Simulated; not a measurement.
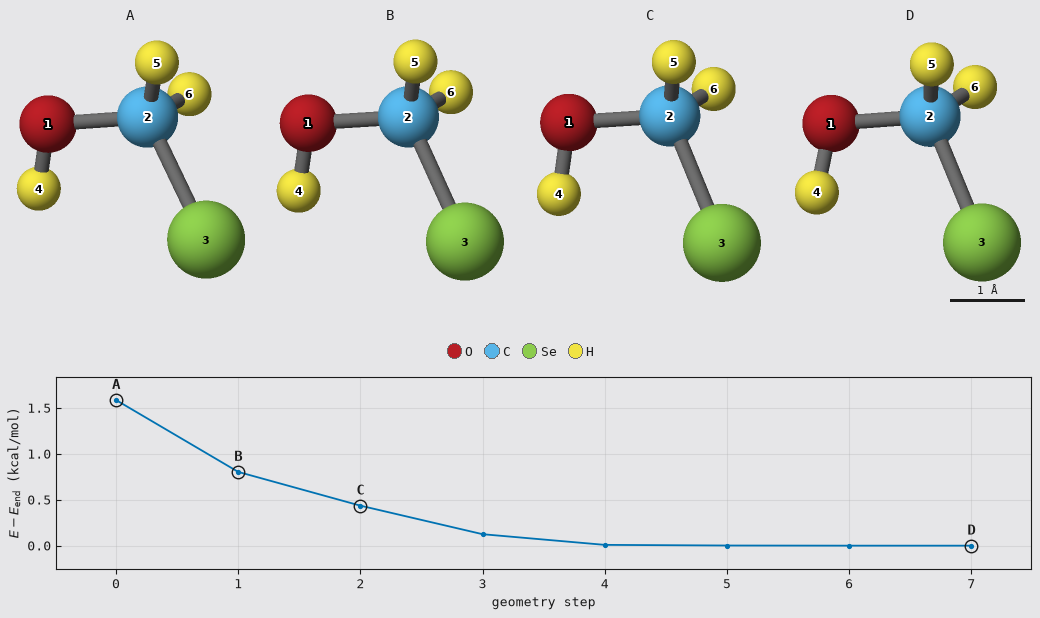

Frames of a relaxation of CH3OSe (charge −1), marked on the history of the run. Style: ball-and-stick. Shown at a tilt.

Theory: RKS PBE0-D4/def2-TZVPD.

The input:
```yaml
crystal:
  periodic: [false, false, false]
  atoms:
    - {symbol: O, position_ang: [-0.101630, -1.156580, -0.134920]}
    - {symbol: C, position_ang: [0.320220, 0.147900, 0.099190]}
    - {symbol: Se, position_ang: [-0.831840, 1.510470, -0.696030]}
    - {symbol: H, position_ang: [-1.066900, -1.127060, -0.119820]}
    - {symbol: H, position_ang: [1.319570, 0.262620, -0.325920]}
    - {symbol: H, position_ang: [0.360580, 0.362660, 1.177490]}
basis:
  gaussian: {orbitals: def2-TZVPD}
total_charge: -1
hamiltonian: {xc: pbe0, dispersion: d4}
relax: {f_tol: 0.005, max_steps: 200}
```

Command:
```bash
dft run in.yaml --threads 2 --pin off --events-out ev --progress --plain --max-ram 4352MiB
```

Question: What happens along the run?

Answer: The atom that moves furthest after the best rigid fit is H4 (0.28 Å). Largest moves by element: H 0.28 Å, O 0.21 Å, Se 0.10 Å, C 0.05 Å. Near-neighbour distances that change, for instance: O1–C2 1.391 → 1.431 Å, C2–H6 1.100 → 1.095 Å. Bond angles that change, for instance: Se3–C2–H6 106.5° → 109.7°, C2–O1–H4 105.8° → 102.9°, O1–C2–H6 111.0° → 108.3°. Among other motions, groups turn about O1–C2 by about 35°. The energy falls by 1.59 kcal/mol in 7 geometry steps. Largest force component: 1.1 eV/Å at the start, 0.00039 eV/Å at the end. The run took 36 s on 2 threads of Arm Neoverse V1 (shared host). From step 0 to 1: H4 moves most (0.06 Å), energy −0.78 kcal/mol. From step 1 to 2: H4 moves most (0.12 Å), energy −0.37 kcal/mol. From step 2 to 7: H4 moves most (0.11 Å), energy −0.44 kcal/mol.

| step | E − E(0), kcal/mol | largest force component, eV/Å |
| --- | --- | --- |
| 0 | 0.00 | 1.0957 |
| 1 | -0.78 | 0.6649 |
| 2 | -1.15 | 0.9520 |
| 3 | -1.46 | 0.3801 |
| 4 | -1.58 | 0.0513 |
| 5 | -1.58 | 0.0307 |
| 6 | -1.59 | 0.0100 |
| 7 | -1.59 | 0.0004 |
